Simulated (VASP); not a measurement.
# Mg: a series in biaxial strain in the (0001) plane

How do stress and energy of Mg follow biaxial strain in the (0001) plane?

Main program and level: VASP 6.6.1; PBEsol; plane waves and PAW (Mg), in the first sound run; inputs show where later runs differ.

### 1. Starting point

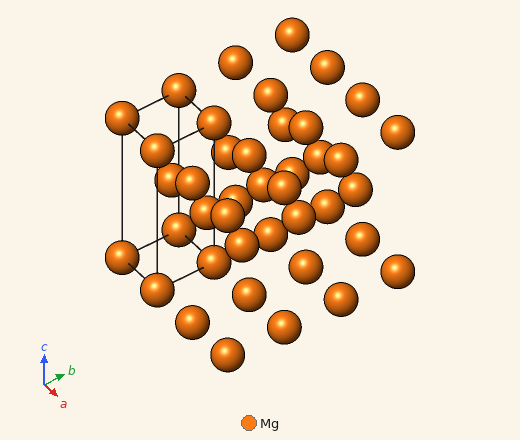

The starting structure, seen from a free direction (magnesium orange). 3×3×1 cells are drawn. Some periodic images of atoms are drawn too.

### 2. Relax the crystal, PBEsol

The series starts from the cell that this level prefers, so that zero strain is near zero stress.

This step took 2 runs in a row; the last is shown.

Level: PBEsol; plane waves and PAW (Mg).

File INCAR:

```
SYSTEM = Mg
PREC = Accurate
ENCUT = 450
EDIFF = 1E-07
NELM = 120
ISMEAR = 1
SIGMA = 0.15
LREAL = .FALSE.
ALGO = Normal
GGA = PS
NBANDS = 8
LASPH = .TRUE.
LORBIT = 11
LWAVE = .FALSE.
LCHARG = .FALSE.
KPAR = 8
IBRION = 2
NSW = 40
ISIF = 3
EDIFFG = -0.005
POTIM = 0.4
```

File POSCAR:

```
Mg
1.0
    3.1737578497      0.0000000000      0.0000000000
   -1.5868789249      2.7485549233      0.0000000000
    0.0000000000      0.0000000000      5.1571085772
Mg
2
Direct
    0.0000000000      0.0000000000      0.0000000000
    0.3333333333      0.6666666667      0.5000000000
```

File KPOINTS:

```
Automatic mesh
0
Gamma
21 21 11
0 0 0
```

PAW data sets: Mg (PBE family, release 64).

Launch:

```console
$ mpirun -np 8 vasp_std
```

What it wrote:

```text
[banner, memory and clock lines left out]
running    8 mpi-ranks, on    1 nodes
[...]
|                                                                             |
|           W    W    AA    RRRRR   N    N  II  N    N   GGGG   !!!           |
|           W    W   A  A   R    R  NN   N  II  NN   N  G    G  !!!           |
|           W    W  A    A  R    R  N N  N  II  N N  N  G       !!!           |
|           W WW W  AAAAAA  RRRRR   N  N N  II  N  N N  G  GGG   !            |
|           WW  WW  A    A  R   R   N   NN  II  N   NN  G    G                |
|           W    W  A    A  R    R  N    N  II  N    N   GGGG   !!!           |
|                                                                             |
|     For optimal performance we recommend to set                             |
|       NCORE = 2 up to number-of-cores-per-socket                            |
|     NCORE specifies how many cores store one orbital (NPAR=cpu/NCORE).      |
|     This setting can greatly improve the performance of VASP for DFT.       |
[...]
|     You enforced a specific xc type in the INCAR file but a different       |
|     [... a line on the potential file left out ...]
|     I HOPE YOU KNOW WHAT YOU ARE DOING!                                     |
|                                                                             |

 LDA part: xc-table for (Slater+PW92), standard interpolation
 POSCAR, INCAR and KPOINTS ok, starting setup
[...]
entering main loop
       N       E                     dE             d eps       ncg     rms          rms(c)
DAV:   1    -0.123217786884E+01   -0.12322E+01   -0.12847E+03  4672   0.306E+02
DAV:   2    -0.345658112235E+01   -0.22244E+01   -0.21519E+01  6112   0.214E+01
DAV:   3    -0.346839674745E+01   -0.11816E-01   -0.11783E-01  6024   0.202E+00
DAV:   4    -0.346843171495E+01   -0.34968E-04   -0.34967E-04  6888   0.918E-02
[...]
DAV:   9    -0.344838897204E+01    0.31460E-06   -0.90109E-07  5272   0.450E-03    0.582E-04
DAV:  10    -0.344838883386E+01    0.13818E-06   -0.35121E-09  4712   0.359E-04    0.121E-04
DAV:  11    -0.344838882883E+01    0.50257E-08   -0.25331E-10  2984   0.113E-04
   1 F= -.34483888E+01 E0= -.34484524E+01  d E =-.344839E+01
[...]
reached required accuracy - stopping structural energy minimisation
```

Wall time 12 s (8 MPI ranks of AMD EPYC 7R43, shared host); peak memory 1.5 GiB; 90 s of CPU time.

The logs omit lines about the potential files and the build; timing stands in the text.

OUTCAR, selected parts (step 2):

```text
  Total       -0.0070678     -0.0070678     -0.0035947      0.0000000     -0.0000000      0.0000000
  in kB       -0.2517160     -0.2517160     -0.1280225      0.0000000     -0.0000000      0.0000000
  external PRESSURE =      -0.2104849 kB  Pullay stress =       0.0000000 kB

 POSITION                                       TOTAL-FORCE (eV/Angst)
 -----------------------------------------------------------------------------------
      0.00000      0.00000      0.00000         0.000000     -0.000000      0.000000
     -0.00000      1.83237      2.57855        -0.000000      0.000000      0.000000
 -----------------------------------------------------------------------------------
    total drift:                               -0.000000      0.000000      0.000000

  FREE ENERGIE OF THE ION-ELECTRON SYSTEM (eV)
  ---------------------------------------------------
  free  energy   TOTEN  =        -3.4483888288 eV

  energy  without entropy=       -3.4485795586  energy(sigma->0) =       -3.44845241

 reached required accuracy - stopping structural energy minimisation

[... 3 further parts left out ...]
[key lines of the parts left out:]
E-fermi :   2.6942
```

Read from the output:

- energy(sigma→0) of the program: -3.4485 eV
- stress, compression positive: xx, yy, zz -0.03, -0.03, -0.01 GPa
- volume: 44.987 Å³
- ionic steps: 1

### 3. Strain along the normal, PBEsol

One member in full: the plane is strained by 0.5 %, and the strain along the normal is moved by secant steps until the normal stress is under 0.012 GPa or five steps are spent; the atoms relax at each step.

This step took 3 runs, each at a new trial strain with the atoms of the one before; the last is shown.

Level: PBEsol; plane waves and PAW (Mg).

INCAR: that of step 2 with these lines changed.

```diff
@@ -15,7 +15,7 @@
 LCHARG = .FALSE.
-KPAR = 8
-IBRION = 2
-NSW = 40
-ISIF = 3
-EDIFFG = -0.005
-POTIM = 0.4
+KPAR = 2
+IBRION = 1
+NSW = 25
+ISIF = 2
+EDIFFG = -0.004
+POTIM = 0.3
```

File POSCAR:

```
Mg
1.0
    3.1896266390      0.0000000000      0.0000000000
   -1.5948133200      2.7622976980      0.0000000000
    0.0000000000      0.0000000000      5.1408677900
Mg
2
Direct
    0.0000000000      0.0000000000      0.0000000000
    0.3333333333      0.6666666667      0.5000000000
```

KPOINTS is that of step 2.

Launch:

```console
$ mpirun -np 2 vasp_std
```

What it wrote:

```text
[banner, memory and clock lines left out]
running    2 mpi-ranks, on    1 nodes
[...]
[... a notice as in an earlier step ...]

 LDA part: xc-table for (Slater+PW92), standard interpolation
 POSCAR, INCAR and KPOINTS ok, starting setup
[...]
entering main loop
       N       E                     dE             d eps       ncg     rms          rms(c)
DAV:   1    -0.123486460216E+01   -0.12349E+01   -0.13019E+03  4696   0.305E+02
DAV:   2    -0.345541453544E+01   -0.22205E+01   -0.21383E+01  6056   0.213E+01
DAV:   3    -0.346779723395E+01   -0.12383E-01   -0.12379E-01  6240   0.206E+00
DAV:   4    -0.346783675705E+01   -0.39523E-04   -0.39523E-04  6632   0.915E-02
[...]
DAV:   9    -0.344777305308E+01    0.32298E-06   -0.90985E-07  5352   0.450E-03    0.583E-04
DAV:  10    -0.344777291020E+01    0.14288E-06   -0.35743E-09  4704   0.362E-04    0.126E-04
DAV:  11    -0.344777290272E+01    0.74849E-08   -0.25290E-10  2960   0.114E-04
   1 F= -.34477729E+01 E0= -.34478039E+01  d E =-.344777E+01
 BRION: g(F)=  0.375E-50 g(S)=  0.000E+00
 reached required accuracy - stopping structural energy minimisation
```

Elapsed: 35 s, on 2 MPI ranks; peak memory 0.37 GiB; 67 s of CPU time.

OUTCAR, selected parts (step 3):

```text
  Total       -0.1174853     -0.1174853      0.0000031      0.0000000     -0.0000000     -0.0000000
  in kB       -4.1557303     -4.1557303      0.0001089      0.0000000     -0.0000000     -0.0000000
  external PRESSURE =      -2.7704506 kB  Pullay stress =       0.0000000 kB

 POSITION                                       TOTAL-FORCE (eV/Angst)
 -----------------------------------------------------------------------------------
      0.00000      0.00000      0.00000         0.000000     -0.000000      0.000000
     -0.00000      1.84153      2.57043        -0.000000      0.000000      0.000000
 -----------------------------------------------------------------------------------
    total drift:                               -0.000000      0.000000      0.000000

  FREE ENERGIE OF THE ION-ELECTRON SYSTEM (eV)
  ---------------------------------------------------
  free  energy   TOTEN  =        -3.4477729027 eV

  energy  without entropy=       -3.4478658062  energy(sigma->0) =       -3.44780387

[... 2 parts as in an earlier step ...]

[... 2 further parts left out ...]
[key lines of the parts left out:]
E-fermi :   2.6620
```

Numbers from this step:

| Item | Value |
| --- | --- |
| energy(sigma→0) of the program | -3.4478 eV |
| stress, compression positive | xx, yy, zz -0.42, -0.42, 0.00 GPa |
| ionic steps | 1 |

### 4. The whole series

The other members went through these steps as far as the tables show, with the same cutoff and, step by step, the same mesh; 26 runs are not shown. The session took 0.58 core hours (wall time by ranks) on a shared machine.

| in-plane strain (%) | strain along the normal (%) | in-plane stress, tension positive (GPa) | energy above the unstrained row (meV/atom) |
| --- | --- | --- | --- |
| -2.000 | 0.936 | -1.927 | 4.940 |
| -1.500 | 0.757 | -1.370 | 2.647 |
| -1.000 | 0.530 | -0.864 | 1.119 |
| -0.500 | 0.264 | -0.405 | 0.255 |
| 0 | -0.005 | 0.024 | 0.000 |
| 0.500 | -0.315 | 0.416 | 0.324 |
| 1.000 | -0.628 | ? | ? |
| 1.500 | -0.927 | 1.123 | 2.471 |
| 2.000 | -1.208 | 1.455 | 4.275 |

### 5. Stress from the known rows

A least-squares parabola through the 8 rows shown, with e the strain in %: stress = − 0.06533 e² + 0.8384 e + 0.02563 (GPa), r.m.s. residual 0.012 GPa.

At e = 1 this predicts 0.799 GPa.

### 6. The withheld row

The calculation gives 0.777 GPa, so the prediction is 0.022 GPa too high, within twice the residual of the fit.

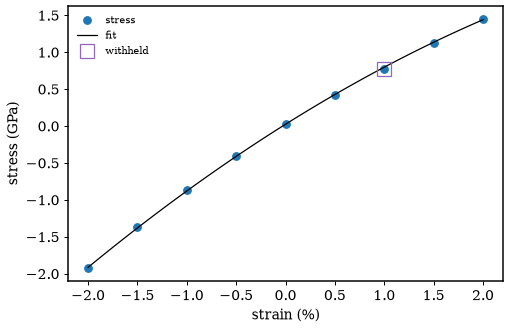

The rows, the fit and the withheld row.

Slopes at zero strain, from cubics through all rows: strain ratio -0.591, stress over strain 81 GPa. For (0001) the ratio is −2C₁₃/C₃₃.

### 7. Summary of results

* error of the predicted stress: 0.022 GPa
* ratio of normal to in-plane strain: -0.591
* biaxial modulus: 81 GPa

What this shows: As a check, the curvature of the energy gives 80 GPa for the same modulus (energy per volume = M × strain²), 2 % from the slope of the stress. These are static values: temperature and zero-point motion are left out. In a metal the slopes also depend on mesh and smearing, which were held through the series.

[Lines on the potential files, build, host, timing and source positions are cut from VASP's logs without a mark.]

[Logs are printed without paths, hosts, clocks, repeated set-up lines and the standing remarks that a program may print on its own settings, such as how far it seeks lower states.]

[Hosts, paths, dates, database ids (printed as entryN), source tags and the programs' standing remarks are cut or masked in the printed files.]

[In band tables of VASP the shares of atoms and orbitals are scaled to a sum of 1 inside the atoms' spheres.]
